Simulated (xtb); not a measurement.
# GFN2-xTB run of C3H4FN (SMILES C=N/C=C\F)

Aim: the vertical singlet–triplet gap of C3H4FN at GFN2-xTB, from 2 runs. 

Program for the calculation: xtb 6.7.1.

10 further runs of the same task are left out: 10 set aside as unsound or not needed.

## (1) The structure to begin with

C3H4FN has 9 atoms, charge 0, and is taken as a singlet. As SMILES, `C=N/C=C\F`. The shape is that of a GFN2-xTB optimisation. This is one conformer, not always the lowest.

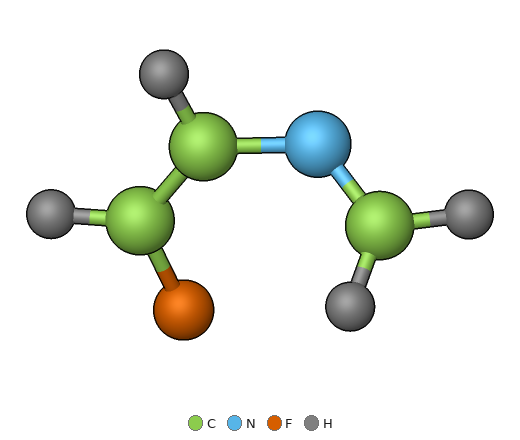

Viewed from a chosen angle; carbon green, nitrogen blue, fluorine orange, hydrogen grey.

## (2) Energy and gradient at GFN2-xTB

Input file mol.xyz:

```xyz
9

C      1.40439000     0.33315000    -0.72305000
N      0.25650000    -0.03726000    -1.07074000
C     -0.87093000     0.04958000    -0.29722000
C     -1.00219000    -0.38526000     0.95528000
F      0.03602000    -0.88190000     1.65809000
H      1.63425000     0.85987000     0.20510000
H      2.22551000     0.13588000    -1.39657000
H     -1.75141000     0.38367000    -0.82669000
H     -1.93214000    -0.45774000     1.49579000
```

On the command line:

```bash
$ xtb mol.xyz --json --grad --gfn 2 -c 0 --uhf 0 | tee out.txt
```

The log of the run:

```text
* xtb version 6.7.1
[...]
          :  # basis functions                  24          :
[...]
          :  # electrons                        28          :
[...]
          :  Hamiltonian                  GFN2-xTB          :
[...]
          :  net charge                          0          :
          :  unpaired electrons                  0          :
[...]
   *** convergence criteria satisfied after 11 iterations ***
[...]
         ::                     SUMMARY                     ::
         :::::::::::::::::::::::::::::::::::::::::::::::::::::
         :: total energy             -16.048791868817 Eh    ::
         :: gradient norm              0.000636014164 Eh/a0 ::
         :: HOMO-LUMO gap              2.956477679194 eV    ::
         ::.................................................::
         :: SCC energy               -16.245763065415 Eh    ::
         :: -> isotropic ES            0.014894151964 Eh    ::
         :: -> anisotropic ES          0.000946333730 Eh    ::
         :: -> anisotropic XC          0.009600874631 Eh    ::
         :: -> dispersion             -0.004229222802 Eh    ::
         :: repulsion energy           0.196971196598 Eh    ::
         :: add. restraining           0.000000000000 Eh    ::
         :: total charge              -0.000000000000 e     ::
         :::::::::::::::::::::::::::::::::::::::::::::::::::::
[...]
        14        2.0000           -0.3810748             -10.3696 (HOMO)
        15                         -0.2724263              -7.4131 (LUMO)
[...]
     #   Z          covCN         q      C6AA      α(0)
     1   6 C        2.799     0.040    27.089     8.526
     2   7 N        1.825    -0.148    24.975     7.405
     3   6 C        2.856     0.016    27.656     8.620
     4   6 C        2.695     0.097    25.825     8.317
     5   9 F        0.785    -0.218    11.428     3.993
     6   1 H        0.924     0.037     2.491     2.468
     7   1 H        0.926     0.061     2.187     2.313
     8   1 H        0.926     0.064     2.156     2.296
     9   1 H        0.926     0.052     2.300     2.371
[...]
molecular dipole:
                 x           y           z       tot (Debye)
 q only:       -0.219       0.407      -0.375
   full:       -0.217       0.529      -0.127       1.488
molecular quadrupole (traceless):
[...]
          | TOTAL ENERGY              -16.048791868817 Eh   |
          | GRADIENT NORM               0.000636014164 Eh/α |
          | HOMO-LUMO GAP               2.956477679194 eV   |
           -------------------------------------------------
[...]
```

Standard error:

```text
normal termination of xtb
```

It took 0.029 s on 1 thread of Intel Xeon Platinum 8488C (Sapphire Rapids), shared host.

## (3) The triplet at the same level

Input file struc.xyz:

```xyz
9
C3H4FN
C      1.40439     0.33315    -0.72305
N      0.25650    -0.03726    -1.07074
C     -0.87093     0.04958    -0.29722
C     -1.00219    -0.38526     0.95528
F      0.03602    -0.88190     1.65809
H      1.63425     0.85987     0.20510
H      2.22551     0.13588    -1.39657
H     -1.75141     0.38367    -0.82669
H     -1.93214    -0.45774     1.49579
```

On the command line:

```bash
$ xtb struc.xyz --json --gfn 2 --grad --uhf 2 > xtb.out 2> xtb.err
```

The log of the run:

```text
* xtb version 6.7.1
[...]
          :  # basis functions                  24          :
[...]
          :  # electrons                        28          :
[...]
          :  Hamiltonian                  GFN2-xTB          :
[...]
          :  net charge                          0          :
          :  unpaired electrons                  2          :
[...]
   *** convergence criteria satisfied after 11 iterations ***
[...]
         ::                     SUMMARY                     ::
         :::::::::::::::::::::::::::::::::::::::::::::::::::::
         :: total energy             -15.926477473002 Eh    ::
         :: gradient norm              0.180206454935 Eh/a0 ::
         :: HOMO-LUMO gap              1.681006815062 eV    ::
         ::.................................................::
         :: SCC energy               -16.123448669600 Eh    ::
         :: -> isotropic ES            0.011056127885 Eh    ::
         :: -> anisotropic ES          0.001666716942 Eh    ::
         :: -> anisotropic XC          0.004505665381 Eh    ::
         :: -> dispersion             -0.004203220861 Eh    ::
         :: repulsion energy           0.196971196598 Eh    ::
         :: add. restraining           0.000000000000 Eh    ::
         :: total charge              -0.000000000000 e     ::
         :::::::::::::::::::::::::::::::::::::::::::::::::::::
[...]
        15        1.0000           -0.2548761              -6.9355 (HOMO)
        16                         -0.1931003              -5.2545 (LUMO)
[...]
     #   Z          covCN         q      C6AA      α(0)
     1   6 C        2.799    -0.060    29.485     8.895
     2   7 N        1.825    -0.088    23.699     7.214
     3   6 C        2.856     0.003    27.957     8.666
     4   6 C        2.695     0.093    25.919     8.332
     5   9 F        0.785    -0.189    11.120     3.939
     6   1 H        0.924     0.075     2.032     2.229
     7   1 H        0.926     0.055     2.263     2.352
     8   1 H        0.926     0.056     2.246     2.344
     9   1 H        0.926     0.056     2.247     2.344
[...]
molecular dipole:
                 x           y           z       tot (Debye)
 q only:       -0.324       0.344      -0.210
   full:       -0.365       0.378      -0.048       1.340
molecular quadrupole (traceless):
[...]
          | TOTAL ENERGY              -15.926477473002 Eh   |
          | GRADIENT NORM               0.180206454935 Eh/α |
          | HOMO-LUMO GAP               1.681006815062 eV   |
           -------------------------------------------------
[...]
```

Standard error:

```text
normal termination of xtb
```

Run time: 0.03 s. Hardware: 1 thread of Intel Xeon Platinum 8488C (Sapphire Rapids), shared host.

## (4) What came out

Level: GFN2-xTB.

| quantity | value |
| --- | --- |
| singlet: total energy | -16.04879 Eh |
| singlet: dipole moment | 1.49 D |
| singlet: HOMO energy | -10.37 eV |
| singlet: LUMO energy | -7.41 eV |
| singlet: HOMO–LUMO gap | 2.96 eV |
| singlet: dispersion energy | -11.10 kJ/mol |
| singlet: largest force on an atom | 0.020 eV/Å |
| singlet: mean polarisability (D4 model) | 46.3 bohr³ |
| triplet: total energy | -15.92648 Eh |
| triplet: dipole moment | 1.34 D |
| triplet: HOMO energy (partly filled) | -6.94 eV |
| triplet: LUMO energy | -5.25 eV |
| triplet: dispersion energy | -11.04 kJ/mol |
| triplet: largest force on an atom | 5.276 eV/Å |
| triplet: mean polarisability (D4 model) | 46.3 bohr³ |
| vertical energy of the triplet above the singlet | 3.328 eV |

What this shows: The method runs without spin polarisation, so open shells lack the exchange term that lowers high spin: such gaps come out too high and can have the wrong sign. At this shape the triplet lies 3.33 eV (321 kJ/mol) above the singlet. Mulliken charges (singlet) run from -0.22 on F5 to +0.10 on C4. Mulliken charges (triplet) run from -0.19 on F5 to +0.09 on C4.
